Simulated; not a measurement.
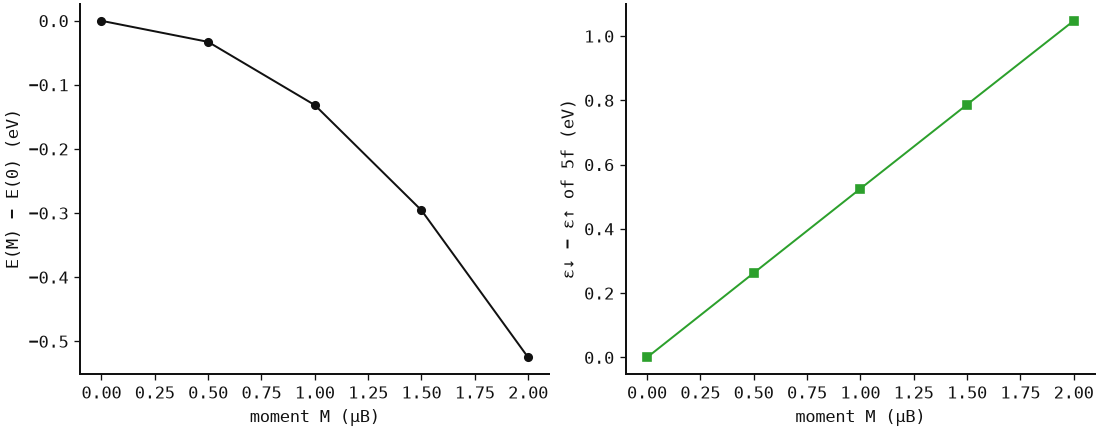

For Pa³⁺ in [Rn] 5f2, the spin moment of the 5f shell is fixed at a series of values. Computed with the in-house radial solver: scalar-relativistic Kohn-Sham, BLYP, spin-polarised, spherical densities, finite nucleus. The plot shows the energy and the exchange splitting.

> What is the spin-polarisation energy, and which exchange integral follows?

The energy falls with the moment, to −0.525 eV at M = 2 μB, the largest moment run, in line with Hund's first rule (at fractional spins the functional's fractional-spin error adds to the fall). A fit E = −I M²/4 gives an exchange integral I of about 0.53 eV, and the exchange splitting grows nearly in proportion to M, to 1.05 eV (0.52 eV per μB).

Timing: 5 timed runs behind this took 0.34 to 0.39 s of wall time each (median 0.35 s), on one thread (processor not recorded).
